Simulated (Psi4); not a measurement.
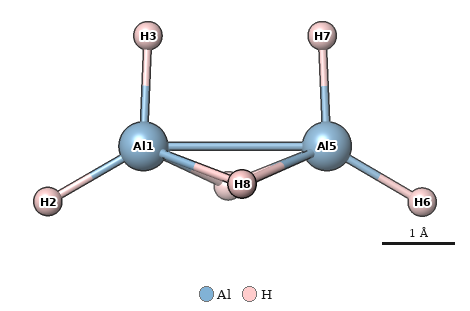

*The structure (ball-and-stick view, seen on its broad side; atoms are numbered from 1 in the order of the input). Sticks mark near contacts.*

**Run report: Al2H6, single-point calculation**

- system: Al2H6
- method: MP2/6-31G**, RHF (Psi4 1.11)

The geometry comes from this level: GFN2-xTB.

## The input (job.in)
```
memory 1600 mb

molecule system {
  0 1
  Al    -0.352220     0.504670    -1.140050
  H     -0.405500     1.657990    -2.182450
  H     -1.047740    -0.865200    -1.376770
  H     -0.714070     0.919060     0.615110
  Al     0.405410    -0.405650     1.163050
  H      1.156470    -0.196140     2.508820
  H     -0.298360    -1.740920     0.792220
  H      1.256010     0.126190    -0.379940
  units angstrom
  symmetry c1
  no_reorient
  no_com
}

set globals {
  basis           6-31G**
  puream          true
  e_convergence   1e-09
  d_convergence   1e-08
  scf_type        pk
  num_frozen_docc 10
  mp2_type        conv
}

energy("mp2")
```

Launch command:
```bash
psi4 -n 1 job.in job.out
```

## Output
```
Psi4 1.11 release

   => Loading Basis Set <=

    Name: 6-31G**
    Role: ORBITAL
    Keyword: BASIS

         ---------------------------------------------------------
                                   SCF
                              RHF Reference
                        1 Threads,   1525 MiB Core
         ---------------------------------------------------------

  ==> Geometry <==

    Molecular point group: c1
    Full point group: C1

    Geometry (in Angstrom), charge = 0, multiplicity = 1:

       Center              X                  Y                   Z               Mass
    ------------   -----------------  -----------------  -----------------  -----------------
         AL          -0.352220000000     0.504670000000    -1.140050000000    26.981538530000
         H           -0.405500000000     1.657990000000    -2.182450000000     1.007825032230
         H           -1.047740000000    -0.865200000000    -1.376770000000     1.007825032230
         H           -0.714070000000     0.919060000000     0.615110000000     1.007825032230
         AL           0.405410000000    -0.405650000000     1.163050000000    26.981538530000
         H            1.156470000000    -0.196140000000     2.508820000000     1.007825032230
         H           -0.298360000000    -1.740920000000     0.792220000000     1.007825032230
         H            1.256010000000     0.126190000000    -0.379940000000     1.007825032230

  Running in c1 symmetry.

  Rotational constants: A =      1.75631  B =      0.15277  C =      0.14736 [cm^-1]
  Rotational constants: A =  52652.80761  B =   4579.96945  C =   4417.64478 [MHz]
  Nuclear repulsion =   78.024575075679223

  Charge       = 0
  Multiplicity = 1
  Electrons    = 32
  Nalpha       = 16
  Nbeta        = 16

  ==> Algorithm <==

  SCF Algorithm Type is PK.
  DIIS enabled.
  MOM disabled.
  Fractional occupation disabled.
  Guess Type is SAD.
  Energy threshold   = 1.00e-09
  Density threshold  = 1.00e-08
  Integral threshold = 1.00e-12

  ==> Primary Basis <==

  Basis Set: 6-31G**
    Blend: 6-31G**
    Number of shells: 34
    Number of basis functions: 66
    Number of Cartesian functions: 68
    Spherical Harmonics?: true
    Max angular momentum: 2

  ==> Integral Setup <==

  Using in-core PK algorithm.
   Calculation information:
      Number of atoms:                   8
      Number of AO shells:              34
      Number of primitives:             84
      Number of atomic orbitals:        68
      Number of basis functions:        66

      Integral cutoff                 1.00e-12
      Number of threads:                 1

  Performing in-core PK
  Using 4890732 doubles for integral storage.
  We computed 162268 shell quartets total.
  Whereas there are 177310 unique shell quartets.

  ==> DiskJK: Disk-Based J/K Matrices <==

    J tasked:                  Yes
    K tasked:                  Yes
    wK tasked:                  No
    Memory [MiB]:             1144
    Schwarz Cutoff:          1E-12

  Minimum eigenvalue in the overlap matrix is 8.2697888102E-03.
  Reciprocal condition number of the overlap matrix is 1.6712073131E-03.
    Using symmetric orthogonalization.

  ==> Pre-Iterations <==

  SCF Guess: Superposition of Atomic Densities via on-the-fly atomic UHF (no occupation information).

   -------------------------
    Irrep   Nso     Nmo
   -------------------------
     A         66      66
   -------------------------
    Total      66      66
   -------------------------

  ==> Iterations <==

                        Total Energy        Delta E     RMS |[F,P]|

   @RHF iter SAD:  -486.43062351213501   -4.86431e+02   0.00000e+00
   @RHF iter   1:  -487.23951819501769   -8.08895e-01   1.67878e-03 ADIIS/DIIS
   @RHF iter   2:  -487.25687788712082   -1.73597e-02   4.36760e-04 ADIIS/DIIS
   @RHF iter   3:  -487.25840693364933   -1.52905e-03   7.35964e-05 DIIS
   @RHF iter   4:  -487.25845413721299   -4.72036e-05   7.53453e-06 DIIS
   @RHF iter   5:  -487.25845460806914   -4.70856e-07   1.18666e-06 DIIS
   @RHF iter   6:  -487.25845462100870   -1.29396e-08   1.52640e-07 DIIS
   @RHF iter   7:  -487.25845462123448   -2.25782e-10   2.04092e-08 DIIS
   @RHF iter   8:  -487.25845462123903   -4.54747e-12   4.84866e-09 DIIS
  Energy and wave function converged.

  ==> Post-Iterations <==

    Orbital Energies [Eh]
    ---------------------

    Doubly Occupied:

       1A    -58.478046     2A    -58.477860     3A     -4.903208
       4A     -4.903004     5A     -3.217403     6A     -3.217189
       7A     -3.216749     8A     -3.216032     9A     -3.215457
      10A     -3.215276    11A     -0.672686    12A     -0.529813
      13A     -0.469280    14A     -0.458441    15A     -0.458130
      16A     -0.408928

    Virtual:

      17A      0.065510    18A      0.100498    19A      0.111092
      20A      0.122712    21A      0.136466    22A      0.168143
      23A      0.195188    24A      0.220159    25A      0.279752
      26A      0.293375    27A      0.336771    28A      0.339537
      29A      0.341399    30A      0.346863    31A      0.395921
      32A      0.518445    33A      0.575201    34A      0.614018
      35A      0.655686    36A      0.725301    37A      0.759848
      38A      0.760388    39A      0.785148    40A      0.788364
      41A      0.816170    42A      0.980344    43A      1.219673
      44A      1.262203    45A      1.296786    46A      1.367142
      47A      1.386163    48A      1.458984    49A      2.280732
      50A      2.312254    51A      2.413799    52A      2.422207
      53A      2.422577    54A      2.449178    55A      2.475785
      56A      2.476364    57A      2.506597    58A      2.542179
      59A      2.569202    60A      2.677902    61A      2.683968
      62A      2.695775    63A      2.934955    64A      2.991097
      65A      3.007653    66A      3.058435

    Final Occupation by Irrep:
              A
    DOCC [    16 ]
    NA   [    16 ]
    NB   [    16 ]

  @RHF Final Energy:  -487.25845462123903

   => Energetics <=

    Nuclear Repulsion Energy =             78.0245750756792233
    One-Electron Energy =                -832.4510544666685519
    Two-Electron Energy =                 267.1680247697503319
    Total Energy =                       -487.2584546212390251

Computation Completed

Properties will be evaluated at   0.000000,   0.000000,   0.000000 [a0]

Properties computed using the SCF density matrix

 Multipole Moments:

 ------------------------------------------------------------------------------------
     Multipole            Electronic (a.u.)      Nuclear  (a.u.)        Total (a.u.)
 ------------------------------------------------------------------------------------

 L = 1.  Multiply by 2.5417464519 to convert [e a0] to [Debye]
 Dipole X            :         -1.0206228            1.2061744            0.1855516
 Dipole Y            :         -1.8975065            2.2454482            0.3479417
 Dipole Z            :         -0.4396715            0.5215455            0.0818740
 Magnitude           :                                                    0.4027358

 ------------------------------------------------------------------------------------

	total time  =          1 seconds =       0.02 minutes
 MINTS: Wrapper to libmints.

   Calculation information:
      Number of threads:                 1
      Number of atoms:                   8
      Number of AO shells:              34
      Number of SO shells:              34
      Number of primitives:             84
      Number of atomic orbitals:        68
      Number of basis functions:        66

      Number of irreps:                  1
      Integral cutoff                 1.00e-12
      Number of functions per irrep: [  66 ]

 OEINTS: Overlap, kinetic, potential, dipole, and quadrupole integrals
         stored in file 35.

      Computing two-electron integrals...done
      Computed 2193399 non-zero two-electron integrals.
        Stored in file 33.

  Module OCC Options:
  ----------------------------------------------------------------------------
  ACTIVE                        => (empty)
  BASIS_RELATIVISTIC            => (empty)
  BENCH                         => (empty)
  CACHELEVEL                    => (empty)
  CCL_ENERGY                    => (empty)
  CC_MAXITER                    => (empty)
  CC_TYPE                       => (empty)
  CEPA_OS_SCALE                 => (empty)
  CEPA_SOS_SCALE                => (empty)
  CEPA_SS_SCALE                 => (empty)
  CEPA_TYPE                     => (empty)
  CI_TYPE                       => (empty)
  CUBEPROP_BASIS_FUNCTIONS      => (empty)
  CUBEPROP_FILEPATH             => (empty)
  CUBEPROP_ISOCONTOUR_THRESHOLD => (empty)
  CUBEPROP_ORBITALS             => (empty)
  CUBEPROP_TASKS                => (empty)
  CUBIC_BASIS_TOLERANCE         => (empty)
  CUBIC_BLOCK_MAX_POINTS        => (empty)
  CUBIC_GRID_OVERAGE            => (empty)
  CUBIC_GRID_SPACING            => (empty)
  CUTOFF                        => (empty)
  DDX                           => (empty)
  DEBUG                         => (empty)
  DERTYPE                       => (empty)
  DF_BASIS_CC                   => (empty)
  DIE_IF_NOT_CONVERGED          => (empty)
  DIIS_MAX_VECS                 => (empty)
  DIIS_MIN_VECS                 => (empty)
  DKH_ORDER                     => (empty)
  DOCC                          => (empty)
  DO_DIIS                       => (empty)
  DO_LEVEL_SHIFT                => (empty)
  DO_SCS                        => (empty)
  DO_SOS                        => (empty)
  E3_SCALE                      => (empty)
  EA_POLES                      => (empty)
  EKT_EA                        => (empty)
  EKT_IP                        => (empty)
  EP_EA_POLES                   => (empty)
  EP_IP_POLES                   => (empty)
  EP_MAXITER                    => (empty)
  EXTERNAL_POTENTIAL_SYMMETRY   => (empty)
  E_CONVERGENCE                 => 1e-09           !
  FREEZE_CORE                   => (empty)
  FREEZE_CORE_POLICY            => (empty)
  FROZEN_DOCC                   => (empty)
  FROZEN_UOCC                   => (empty)
  INTEGRAL_PACKAGE              => (empty)
  IP_POLES                      => (empty)
  LEVEL_SHIFT                   => (empty)
  LITERAL_CFOUR                 => (empty)
  LS_THC_BASIS_TOLERANCE        => (empty)
  LS_THC_DF                     => (empty)
  LS_THC_PRUNING_SCHEME         => (empty)
  LS_THC_RADIAL_POINTS          => (empty)
  LS_THC_SPHERICAL_POINTS       => (empty)
  LS_THC_S_EPSILON              => (empty)
  LS_THC_WEIGHTS_TOLERANCE      => (empty)
  MAT_NUM_COLUMN_PRINT          => (empty)
  MAX_MOGRAD_CONVERGENCE        => (empty)
  MAX_RADIAL_MOMENT             => (empty)
  MBIS_D_CONVERGENCE            => (empty)
  MBIS_MAXITER                  => (empty)
  MBIS_PRUNING_SCHEME           => (empty)
  MBIS_RADIAL_POINTS            => (empty)
  MBIS_SPHERICAL_POINTS         => (empty)
  MOGRAD_DAMPING                => (empty)
  MOLDEN_WITH_VIRTUAL           => (empty)
  MO_MAXITER                    => (empty)
  MO_READ                       => (empty)
  MO_STEP_MAX                   => (empty)
  MO_WRITE                      => (empty)
  MP2_OS_SCALE                  => (empty)
  MP2_SOS_SCALE                 => (empty)
  MP2_SOS_SCALE2                => (empty)
  MP2_SS_SCALE                  => (empty)
  MP2_TYPE                      => CONV            !
  MP_TYPE                       => (empty)
  NAT_ORBS                      => (empty)
  NUM_FROZEN_DOCC               => 10              !
  NUM_FROZEN_UOCC               => (empty)
  NUM_GPUS                      => (empty)
  OCC_ORBS_PRINT                => (empty)
  OEPROP                        => (empty)
  OPT_METHOD                    => (empty)
  ORBITAL_OPTIMIZER_PACKAGE     => (empty)
  ORB_OPT                       => FALSE           !
  ORB_RESP_SOLVER               => (empty)
  ORTH_TYPE                     => (empty)
  OS_SCALE                      => (empty)
  PARENT_SYMMETRY               => (empty)
  PCG_BETA_TYPE                 => (empty)
  PCG_CONVERGENCE               => (empty)
  PCG_MAXITER                   => (empty)
  PCM                           => (empty)
  PE                            => (empty)
  PRINT                         => (empty)
  PRINT_NOONS                   => (empty)
  PROPERTIES                    => (empty)
  PROPERTIES_ORIGIN             => (empty)
  PUREAM                        => TRUE            !
  QC_MODULE                     => (empty)
  RAS1                          => (empty)
  RAS2                          => (empty)
  RAS3                          => (empty)
  RAS4                          => (empty)
  RELATIVISTIC                  => (empty)
  RELAXED                       => (empty)
  REMP_A                        => (empty)
  RESTRICTED_DOCC               => (empty)
  RESTRICTED_UOCC               => (empty)
  RMS_MOGRAD_CONVERGENCE        => (empty)
  R_CONVERGENCE                 => (empty)
  SCF_TYPE                      => PK              !
  SCREENING                     => (empty)
  SCS_TYPE                      => (empty)
  SOCC                          => (empty)
  SOS_TYPE                      => (empty)
  SPIN_SCALE_TYPE               => NONE            !
  SS_SCALE                      => (empty)
  SYMMETRIZE                    => (empty)
  TPDM_ABCD_TYPE                => (empty)
  WFN                           => (empty)
  WFN_TYPE                      => OMP2            !
  WRITER_FILE_LABEL             => (empty)
  ZORA_BASIS_TOLERANCE          => (empty)
  ZORA_NR_DEBUG                 => (empty)
  ZORA_PRUNING_SCHEME           => (empty)
  ZORA_RADIAL_POINTS            => (empty)
  ZORA_SPHERICAL_POINTS         => (empty)

 ==============================================================================
 ==============================================================================
 ==============================================================================

                             MP2

 ==============================================================================
 ==============================================================================
 ==============================================================================

	MO spaces per irreps...

	IRREP   FC    OCC   VIR  FV
	==============================
	   A    10     6    50    0
	==============================

	Memory is   1600 MB
	Cost of iabc is      8 MB
	Cost of abcd is     40 MB
	Switching to the incore algorithm for iabc..
	Switching to the incore algorithm for abcd..

	Computing MP2 energy using SCF MOs (Canonical MP2)...
	==============================================================================
	Nuclear Repulsion Energy (a.u.)    :    78.02457507567922
	SCF Energy (a.u.)                  :  -487.25845462123903
	REF Energy (a.u.)                  :  -487.25845462123903
	Alpha-Alpha Contribution (a.u.)    :    -0.00598658429535
	Alpha-Beta Contribution (a.u.)     :    -0.14274836883811
	Beta-Beta Contribution (a.u.)      :    -0.00598658429535
	Scaled_SS Correlation Energy (a.u.):    -0.00399105619690
	Scaled_OS Correlation Energy (a.u.):    -0.17129804260574
	SCS-MP2 Total Energy (a.u.)        :  -487.43374372004166
	SOS-MP2 Total Energy (a.u.)        :  -487.42975266384474
	SCSN-MP2 Total Energy (a.u.)       :  -487.27952739795865
	SCS-MP2-VDW Total Energy (a.u.)    :  -487.44715911764712
	SOS-PI-MP2 Total Energy (a.u.)     :  -487.45830233761239
	MP2 Correlation Energy (a.u.)      :    -0.15472153742881
	MP2 Total Energy (a.u.)            :  -487.41317615866785
	==============================================================================

	total time  =          1 seconds =       0.02 minutes

    Psi4 run time: 0:00:03.21
```

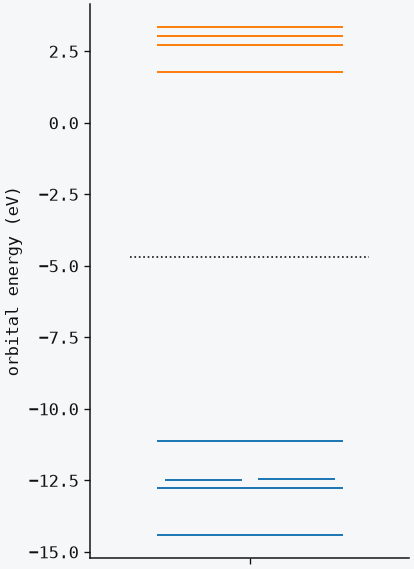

*Orbital energies near the frontier (SCF reference); the dotted line parts filled from empty levels, and levels within 0.02 eV of each other stand side by side.*

Highest filled −11.13 eV, lowest empty 1.78 eV, 12.91 eV apart.

## Results in brief

- outcome: converged
- total energy: −487.413176 hartree
- SCF energy: −487.258455 hartree
- MP2 energy: −487.413176 hartree
- correlation energy: −0.154722 hartree
- basis functions: 66
- HOMO of the SCF reference: −11.13 eV
- LUMO of the SCF reference: 1.78 eV
- hardware: 1 thread of Intel Xeon @ 2.50GHz (Skylake/Cascade Lake), 16 GiB of memory available, shared host
- wall time: 4.8 s
- peak memory: 0.26 GiB
